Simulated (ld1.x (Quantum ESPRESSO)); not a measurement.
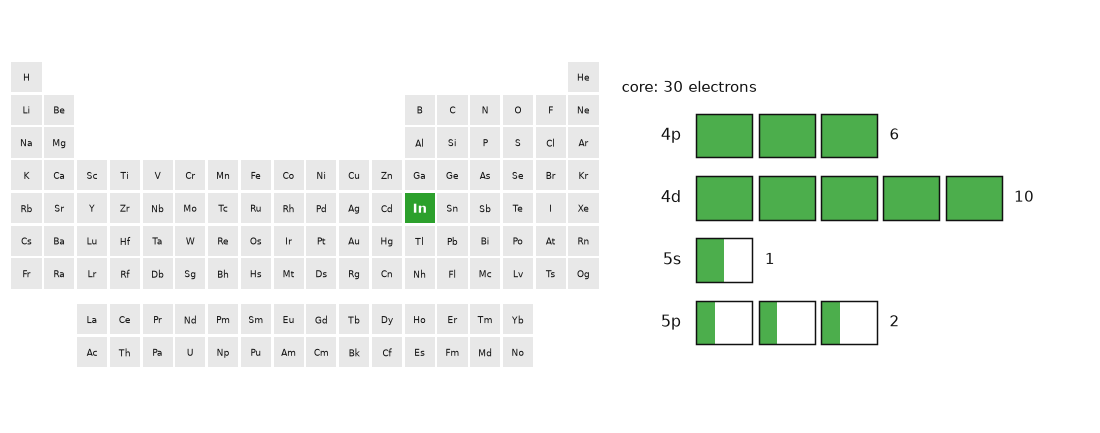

Figure 1. Left, the place of indium in the periodic table; right, the valence shells of the reference configuration: a box for each of the 2l + 1 orbitals, shaded by the share of the shell that is filled, with the electron count at the right.

# Run report: In, pseudopotential generation (part 1 of 2)

Indium (In, Z = 49), core [Ar] 3d10 4s2, reference valence 4p6 4d10 5s1 5p2, valence charge 19. Computed at this level: ultrasoft potential, PBEsol, scalar-relativistic, made with ld1.x (Quantum ESPRESSO) 7.5.

## Key numbers

- outcome: generated, but the overlap operator is not positive, so unusable
- ghost test: ghost state below the valence levels: s at -150.9 eV (p, d not tested) (spherical-Bessel basis up to 400 Ry, 20 bohr box)
- largest excitation error: -265 meV (all-electron minus pseudo) for 4p5 4d10 5s2 5p1, out of 7 test configurations
- lowest eigenvalue of the overlap operator S in a Bessel basis (separate test): -1.2 (d channel); it is negative, so in a basis up to 400 Ry S is not positive definite
- density cutoff estimated by the generator: 153 Ry
- range over which the phases arctan(r u′/u) at the test radius agree within 0.05 rad (a looser test near the poles than one of phase shifts): s: over the whole range computed; p: not judged; d: not judged
- hardware: 1 CPU thread, shared host
- wall time: 1.9 s

## Notes

The potential has a bound ghost state, so it can't be used as it stands. The p and d channels couldn't be tested for ghost states or cutoffs, since the overlap operator isn't positive definite there.

## Input
```
 &input
   title='In', zed=49., rel=1, dft='PBESOL', iswitch=3,
   config='[Kr] 4d10 5s1 5p2',
   nld=3, rlderiv=2.35, eminld=-8.0, emaxld=5.0, deld=0.04
 /
 &inputp
   pseudotype=3, tm=.true., lloc=-1, rcloc=1.35,
   nlcc=.true., rcore=0.85,
   which_augfun='PSQ', rmatch_augfun=1.70,
   file_pseudopw='In.UPF', file_wfcaegen='ae.wfc', file_wfcncgen='nc.wfc', file_beta='beta', file_chi='chi', file_wfcusgen='us.wfc'
 /
6
5S  1  0   1.00   0.00  2.00  2.15  0.0
5S  1  0   0.00   3.70  2.00  2.15  0.0
4P  2  1   6.00   0.00  1.55  1.75  0.0
5P  3  1   2.00   0.00  1.55  1.75  0.0
4D  3  2  10.00   0.00  1.60  1.80  0.0
4D  3  2   0.00   1.70  1.60  1.80  0.0
 &test
   configts(1)='4p6 4d10 5s1 5p2'
 /
```

## Input of the test run
```
 &input
   title='In', zed=49., rel=1, dft='PBESOL', iswitch=2,
   config='[Kr] 4d10 5s1 5p2'
 /
 &test
   file_pseudo='In.UPF', nconf=8,
   configts(1)='4p6 4d10 5s1 5p2',
   configts(2)='4p6 4d10 5s2 5p1',
   configts(3)='4p6 4d10 5s2 5p0',
   configts(4)='4p6 4d10 5s1 5p0',
   configts(5)='4p5 4d10 5s2 5p1',
   configts(6)='4p6 4d9 5s2 5p2',
   configts(7)='4p6 4d10 5s2 5p0.5',
   configts(8)='4p6 4d9 5s2 5p1'
 /
```

Command:
```bash
ld1.x < In.in > In.out
```

## The program's output
```
     Program LD1 v.7.5
     --------------------------- All-electron run ----------------------------

     In
     scalar relativistic calculation

     atomic number is 49.00
     dft =PBESOL   lsd =0 sic =0 latt =0  beta=0.20 tr2=1.0E-14
     Exchange-correlation= PBESOL
                           (   1   4  10   8   0   0   0)
     mesh =1241 r(mesh) = 100.30140 a.u. xmin = -7.00 dx = 0.01250
     1 Ry =  13.60569312 eV, c = 137.03599908

     n l     nl                  e(Ry)          e(Ha)          e(eV)
     1 0     1S 1( 2.00)     -2038.9390     -1019.4695    -27741.1784
     2 0     2S 1( 2.00)      -305.4090      -152.7045     -4155.3017
     2 1     2P 1( 6.00)      -274.1804      -137.0902     -3730.4145
     3 0     3S 1( 2.00)       -58.0346       -29.0173      -789.6010
     3 1     3P 1( 6.00)       -47.8097       -23.9049      -650.4846
     4 0     4S 1( 2.00)        -8.9075        -4.4537      -121.1922
     4 1     4P 1( 6.00)        -5.8582        -2.9291       -79.7044
     3 2     3D 1(10.00)       -31.9242       -15.9621      -434.3515
     4 2     4D 1(10.00)        -1.4856        -0.7428       -20.2122
     5 0     5S 1( 1.00)        -0.6797        -0.3398        -9.2477
     5 1     5P 1( 2.00)        -0.2378        -0.1189        -3.2357

     final scf error:  2.7E-15 reached in  27 iterations

     Etot =  -11757.489661 Ry,   -5878.744830 Ha, -159968.796224 eV

     Ekin =   12254.100752 Ry,    6127.050376 Ha,  166725.534330 eV
     Encl =  -28429.305063 Ry,  -14214.652532 Ha, -386800.400391 eV
     Eh   =    4731.172427 Ry,    2365.586213 Ha,   64370.880151 eV
     Exc  =    -313.457777 Ry,    -156.728888 Ha,   -4264.810315 eV

     normalization and overlap integrals

     s(1S/1S) =  1.000000  <r> =   0.0297  <r2> =    0.0012  r(max) =   0.0192
     s(2S/2S) =  1.000000  <r> =   0.1286  <r2> =    0.0195  r(max) =   0.1090
     s(2P/2P) =  1.000000  <r> =   0.1122  <r2> =    0.0154  r(max) =   0.0870
     s(3S/3S) =  1.000000  <r> =   0.3488  <r2> =    0.1392  r(max) =   0.3153
     s(3P/3P) =  1.000000  <r> =   0.3473  <r2> =    0.1400  r(max) =   0.3075
     s(4S/4S) =  1.000000  <r> =   0.8479  <r2> =    0.8143  r(max) =   0.7658
     s(4P/4P) =  1.000000  <r> =   0.9217  <r2> =    0.9723  r(max) =   0.8152
     s(3D/3D) =  1.000000  <r> =   0.3245  <r2> =    0.1251  r(max) =   0.2581
     s(4D/4D) =  1.000000  <r> =   1.1780  <r2> =    1.6655  r(max) =   0.9354
     s(5S/5S) =  1.000000  <r> =   2.5556  <r2> =    7.4864  r(max) =   2.1344
     s(5P/5P) =  1.000000  <r> =   3.5172  <r2> =   14.5147  r(max) =   2.7751

     ------------------------ End of All-electron run ------------------------

     --------------------- Generating US pseudopotential ---------------------

      Generating local potential from pseudized AE potential:
      Matching radius rcloc =   1.3500

      Local pseudo, rcloc= 1.361 Estimated cut-off energy=    13.54 Ry

      Computing core charge for nlcc:

       r > 0.86 : true rho core
       r < 0.86 : rho core = a sin(br)/r    a=   7.03  b=   2.93

      Integrated core pseudo-charge :   3.11
      Wfc-us  5S rcutus= 2.134  Estimated cut-off energy=     9.76 Ry
      Wfc-us  5S rcutus= 2.134  Estimated cut-off energy=    18.67 Ry
      Wfc-us  4P rcutus= 1.747  Estimated cut-off energy=    28.91 Ry
      Wfc-us  5P rcutus= 1.747  Estimated cut-off energy=    54.22 Ry
      Wfc-us  4D rcutus= 1.792  Estimated cut-off energy=    37.11 Ry
      Wfc-us  4D rcutus= 1.792  Estimated cut-off energy=    66.73 Ry

     Q pseudized with Bessel functions
     Expected ecutrho=     153.4788 due to l1=  2   l2=  2

     ------------------- End of pseudopotential generation -------------------

     --------------------------- All-electron run ----------------------------

     In
     scalar relativistic calculation

     atomic number is 49.00
     dft =PBESOL   lsd =0 sic =0 latt =0  beta=0.20 tr2=1.0E-14
     Exchange-correlation= PBESOL
                           (   1   4  10   8   0   0   0)
     mesh =1241 r(mesh) = 100.30140 a.u. xmin = -7.00 dx = 0.01250
     1 Ry =  13.60569312 eV, c = 137.03599908

     n l     nl                  e(Ry)          e(Ha)          e(eV)
     1 0     1S 1( 2.00)     -2038.9390     -1019.4695    -27741.1784
     2 0     2S 1( 2.00)      -305.4090      -152.7045     -4155.3017
     2 1     2P 1( 6.00)      -274.1804      -137.0902     -3730.4145
     3 0     3S 1( 2.00)       -58.0346       -29.0173      -789.6010
     3 1     3P 1( 6.00)       -47.8097       -23.9049      -650.4846
     4 0     4S 1( 2.00)        -8.9075        -4.4537      -121.1922
     4 1     4P 1( 6.00)        -5.8582        -2.9291       -79.7044
     3 2     3D 1(10.00)       -31.9242       -15.9621      -434.3515
     4 2     4D 1(10.00)        -1.4856        -0.7428       -20.2122
     5 0     5S 1( 1.00)        -0.6797        -0.3398        -9.2477
     5 1     5P 1( 2.00)        -0.2378        -0.1189        -3.2357

     final scf error:  2.7E-15 reached in  27 iterations

     Etot =  -11757.489661 Ry,   -5878.744830 Ha, -159968.796224 eV

     Ekin =   12254.100752 Ry,    6127.050376 Ha,  166725.534330 eV
     Encl =  -28429.305063 Ry,  -14214.652532 Ha, -386800.400391 eV
     Eh   =    4731.172427 Ry,    2365.586213 Ha,   64370.880151 eV
     Exc  =    -313.457777 Ry,    -156.728888 Ha,   -4264.810315 eV

     normalization and overlap integrals

     s(1S/1S) =  1.000000  <r> =   0.0297  <r2> =    0.0012  r(max) =   0.0192
     s(2S/2S) =  1.000000  <r> =   0.1286  <r2> =    0.0195  r(max) =   0.1090
     s(2P/2P) =  1.000000  <r> =   0.1122  <r2> =    0.0154  r(max) =   0.0870
     s(3S/3S) =  1.000000  <r> =   0.3488  <r2> =    0.1392  r(max) =   0.3153
     s(3P/3P) =  1.000000  <r> =   0.3473  <r2> =    0.1400  r(max) =   0.3075
     s(4S/4S) =  1.000000  <r> =   0.8479  <r2> =    0.8143  r(max) =   0.7658
     s(4P/4P) =  1.000000  <r> =   0.9217  <r2> =    0.9723  r(max) =   0.8152
     s(3D/3D) =  1.000000  <r> =   0.3245  <r2> =    0.1251  r(max) =   0.2581
     s(4D/4D) =  1.000000  <r> =   1.1780  <r2> =    1.6655  r(max) =   0.9354
     s(5S/5S) =  1.000000  <r> =   2.5556  <r2> =    7.4864  r(max) =   2.1344
     s(5P/5P) =  1.000000  <r> =   3.5172  <r2> =   14.5147  r(max) =   2.7751

     ------------------------ End of All-electron run ------------------------

     Computing logarithmic derivative in   2.34421
     Computing logarithmic derivative in   2.34421
     Computing the partial wave expansion
     R is outside the sphere for l=    0 j= 0.00
     R is outside the sphere for l=    0 j= 0.00
     R is outside the sphere for l=    1 j= 0.00
     R is outside the sphere for l=    1 j= 0.00
     R is outside the sphere for l=    2 j= 0.00
     R is outside the sphere for l=    2 j= 0.00

     ---------------------- Testing the pseudopotential ----------------------

     In
     scalar relativistic calculation

     atomic number is 49.00   valence charge is 19.00
     dft =PBESOL   lsd =0 sic =0 latt =0  beta=0.20 tr2=1.0E-14
     mesh =1241 r(mesh) = 100.30140 xmin = -7.00 dx = 0.01250

     n l     nl             e AE (Ry)        e PS (Ry)    De AE-PS (Ry)
     2 1     4P   1( 6.00)       -5.85817       -5.85814       -0.00002
     3 2     4D   1(10.00)       -1.48557       -1.48555       -0.00002
     1 0     5S   1( 1.00)       -0.67969       -0.67969       -0.00000
     3 1     5P   1( 2.00)       -0.23782       -0.23781       -0.00001

     eps = 4.9E-16  iter =  6

     Etot =  -11757.489661 Ry,   -5878.744830 Ha, -159968.796224 eV
     Etotps =  -311.849016 Ry,    -155.924508 Ha,   -4242.922010 eV

     Ekin =      65.847729 Ry,      32.923864 Ha,     895.903987 eV
     Encl =    -680.889762 Ry,    -340.444881 Ha,   -9263.977157 eV
     Ehrt =     263.182451 Ry,     131.591225 Ha,    3580.779663 eV
     Ecxc =     -36.592268 Ry,     -18.296134 Ha,    -497.863169 eV
     (Ecc =      -4.288844 Ry,      -2.144422 Ha,     -58.352699 eV)
     Epseu=      76.602835 Ry,      38.301418 Ha,    1042.234666 eV

     ---------------------- End of pseudopotential test ----------------------
```

## Output of the test run (extracts)
```
     ---------------------- Testing the pseudopotential ----------------------

     In
     scalar relativistic calculation

     atomic number is 49.00   valence charge is 19.00
     dft =PBESOL   lsd =0 sic =0 latt =0  beta=0.20 tr2=1.0E-14
     mesh =1241 r(mesh) = 100.30140 xmin = -7.00 dx = 0.01250

     n l     nl             e AE (Ry)        e PS (Ry)    De AE-PS (Ry)
     2 1     4P   1( 6.00)       -5.85817       -5.85814       -0.00002
     3 2     4D   1(10.00)       -1.48557       -1.48555       -0.00002
     1 0     5S   1( 1.00)       -0.67969       -0.67969       -0.00000
     3 1     5P   1( 2.00)       -0.23782       -0.23781       -0.00001

     eps = 4.4E-16  iter =  6

     Etot =  -11757.489661 Ry,   -5878.744830 Ha, -159968.796224 eV
     Etotps =  -311.849016 Ry,    -155.924508 Ha,   -4242.922011 eV

     Ekin =      65.847729 Ry,      32.923864 Ha,     895.903990 eV
     Encl =    -680.889762 Ry,    -340.444881 Ha,   -9263.977157 eV
     Ehrt =     263.182451 Ry,     131.591225 Ha,    3580.779663 eV
     Ecxc =     -36.592268 Ry,     -18.296134 Ha,    -497.863169 eV
     (Ecc =      -4.288844 Ry,      -2.144422 Ha,     -58.352699 eV)
     Epseu=      76.602835 Ry,      38.301417 Ha,    1042.234663 eV

     ---------------------- End of pseudopotential test ----------------------

     ---------------------- Testing the pseudopotential ----------------------

     In
     scalar relativistic calculation

     atomic number is 49.00   valence charge is 19.00
     dft =PBESOL   lsd =0 sic =0 latt =0  beta=0.20 tr2=1.0E-14
     mesh =1241 r(mesh) = 100.30140 xmin = -7.00 dx = 0.01250

     n l     nl             e AE (Ry)        e PS (Ry)    De AE-PS (Ry)
     2 1     4P   1( 6.00)       -5.73426       -5.72925       -0.00501  !
     3 2     4D   1(10.00)       -1.36641       -1.36396       -0.00245
     1 0     5S   1( 2.00)       -0.60675       -0.60457       -0.00218
     3 1     5P   1( 1.00)       -0.18510       -0.18707        0.00197

     eps = 4.3E-15  iter = 15

     Etot =  -11757.921599 Ry,   -5878.960800 Ha, -159974.673041 eV
     Etotps =  -312.278769 Ry,    -156.139384 Ha,   -4248.769099 eV
     dEtot_ae =      -0.431938 Ry
     dEtot_ps =      -0.429753 Ry,   Delta E=      -0.002185 Ry

     Ekin =      59.472495 Ry,      29.736248 Ha,     809.164519 eV
     Encl =    -683.502035 Ry,    -341.751017 Ha,   -9299.518933 eV
     Ehrt =     265.405503 Ry,     132.702751 Ha,    3611.025825 eV
     Ecxc =     -36.718049 Ry,     -18.359024 Ha,    -499.574503 eV
     (Ecc =      -4.288844 Ry,      -2.144422 Ha,     -58.352699 eV)
     Epseu=      83.063316 Ry,      41.531658 Ha,    1130.133993 eV

     ---------------------- End of pseudopotential test ----------------------

     ---------------------- Testing the pseudopotential ----------------------

     In
     scalar relativistic calculation

     atomic number is 49.00   valence charge is 19.00
     dft =PBESOL   lsd =0 sic =0 latt =0  beta=0.20 tr2=1.0E-14
     mesh =1241 r(mesh) = 100.30140 xmin = -7.00 dx = 0.01250

     n l     nl             e AE (Ry)        e PS (Ry)    De AE-PS (Ry)
     2 1     4P   1( 6.00)       -6.28550       -6.27776       -0.00774  !
     3 2     4D   1(10.00)       -1.91630       -1.91382       -0.00248
     1 0     5S   1( 2.00)       -1.10129       -1.10001       -0.00128
     3 1     5P   1( 0.00)       -0.61861       -0.62664        0.00803  !

     eps = 8.8E-15  iter = 11

     Etot =  -11757.527606 Ry,   -5878.763803 Ha, -159969.312486 eV
     Etotps =  -311.880207 Ry,    -155.940103 Ha,   -4243.346381 eV
     dEtot_ae =      -0.037945 Ry
     dEtot_ps =      -0.031191 Ry,   Delta E=      -0.006754 Ry

     Ekin =      54.463104 Ry,      27.231552 Ha,     741.008273 eV
     Encl =    -673.264395 Ry,    -336.632197 Ha,   -9160.228744 eV
     Ehrt =     255.305007 Ry,     127.652503 Ha,    3473.601577 eV
     Ecxc =     -36.380697 Ry,     -18.190348 Ha,    -494.984597 eV
     (Ecc =      -4.288844 Ry,      -2.144422 Ha,     -58.352699 eV)
     Epseu=      87.996775 Ry,      43.998387 Ha,    1197.257110 eV

     ---------------------- End of pseudopotential test ----------------------

     ---------------------- Testing the pseudopotential ----------------------

     In
     scalar relativistic calculation

     atomic number is 49.00   valence charge is 19.00
     dft =PBESOL   lsd =0 sic =0 latt =0  beta=0.20 tr2=1.0E-14
     mesh =1241 r(mesh) = 100.30140 xmin = -7.00 dx = 0.01250

     n l     nl             e AE (Ry)        e PS (Ry)    De AE-PS (Ry)
     2 1     4P   1( 6.00)       -7.06445       -7.05161       -0.01283  !
     3 2     4D   1(10.00)       -2.68521       -2.67795       -0.00726  !
     1 0     5S   1( 1.00)       -1.74067       -1.73803       -0.00265
     3 1     5P   1( 0.00)       -1.18630       -1.19504        0.00874  !

     eps = 4.5E-15  iter = 15

     Etot =  -11756.110718 Ry,   -5878.055359 Ha, -159950.034744 eV
     Etotps =  -310.464975 Ry,    -155.232487 Ha,   -4224.091174 eV
     dEtot_ae =       1.378943 Ry
     dEtot_ps =       1.384041 Ry,   Delta E=      -0.005098 Ry

     Ekin =      55.192654 Ry,      27.596327 Ha,     750.934317 eV
     Encl =    -658.601852 Ry,    -329.300926 Ha,   -8960.734687 eV
     Ehrt =     241.890112 Ry,     120.945056 Ha,    3291.082632 eV
     Ecxc =     -35.851814 Ry,     -17.925907 Ha,    -487.788773 eV
     (Ecc =      -4.288844 Ry,      -2.144422 Ha,     -58.352699 eV)
     Epseu=      86.905924 Ry,      43.452962 Ha,    1182.415337 eV

     ---------------------- End of pseudopotential test ----------------------

     ---------------------- Testing the pseudopotential ----------------------

     In
     scalar relativistic calculation

     atomic number is 49.00   valence charge is 19.00
     dft =PBESOL   lsd =0 sic =0 latt =0  beta=0.20 tr2=1.0E-14
     mesh =1241 r(mesh) = 100.30140 xmin = -7.00 dx = 0.01250

     n l     nl             e AE (Ry)        e PS (Ry)    De AE-PS (Ry)
     2 1     4P   1( 5.00)       -6.87281       -6.91584        0.04303  !
     3 2     4D   1(10.00)       -2.41703       -2.44839        0.03136  !
     1 0     5S   1( 2.00)       -1.29194       -1.29148       -0.00046
     3 1     5P   1( 1.00)       -0.74993       -0.74651       -0.00342

     eps = 3.6E-15  iter = 21

     Etot =  -11751.636855 Ry,   -5875.818427 Ha, -159889.164737 eV
     Etotps =  -305.976762 Ry,    -152.988381 Ha,   -4163.025928 eV
     dEtot_ae =       5.852806 Ry
     dEtot_ps =       5.872254 Ry,   Delta E=      -0.019447 Ry

     Ekin =      67.997817 Ry,      33.998908 Ha,     925.157429 eV
     Encl =    -658.202943 Ry,    -329.101471 Ha,   -8955.307249 eV
     Ehrt =     245.774783 Ry,     122.887391 Ha,    3343.936271 eV
     Ecxc =     -35.398798 Ry,     -17.699399 Ha,    -481.625180 eV
     (Ecc =      -4.288844 Ry,      -2.144422 Ha,     -58.352699 eV)
     Epseu=      73.852379 Ry,      36.926189 Ha,    1004.812802 eV

     ---------------------- End of pseudopotential test ----------------------

     ---------------------- Testing the pseudopotential ----------------------

     In
     scalar relativistic calculation

     atomic number is 49.00   valence charge is 19.00
     dft =PBESOL   lsd =0 sic =0 latt =0  beta=0.20 tr2=1.0E-14
     mesh =1241 r(mesh) = 100.30140 xmin = -7.00 dx = 0.01250

     n l     nl             e AE (Ry)        e PS (Ry)    De AE-PS (Ry)
     2 1     4P   1( 6.00)       -6.20496       -6.23633        0.03137  !
     3 2     4D   1( 9.00)       -1.77466       -1.79564        0.02098  !
     1 0     5S   1( 2.00)       -0.75770       -0.75869        0.00099
     3 1     5P   1( 2.00)       -0.27133       -0.26935       -0.00197

     eps = 4.2E-15  iter = 23

     Etot =  -11756.579576 Ry,   -5878.289788 Ha, -159956.413882 eV
     Etotps =  -310.931275 Ry,    -155.465638 Ha,   -4230.435515 eV
     dEtot_ae =       0.910085 Ry
     dEtot_ps =       0.917740 Ry,   Delta E=      -0.007655 Ry

     Ekin =      69.115773 Ry,      34.557886 Ha,     940.367993 eV
     Encl =    -671.976409 Ry,    -335.988205 Ha,   -9142.704809 eV
     Ehrt =     257.646180 Ry,     128.823090 Ha,    3505.454855 eV
     Ecxc =     -35.988423 Ry,     -17.994211 Ha,    -489.647434 eV
     (Ecc =      -4.288844 Ry,      -2.144422 Ha,     -58.352699 eV)
     Epseu=      70.271604 Ry,      35.135802 Ha,     956.093880 eV

     ---------------------- End of pseudopotential test ----------------------
```

(Continued in part 2.)
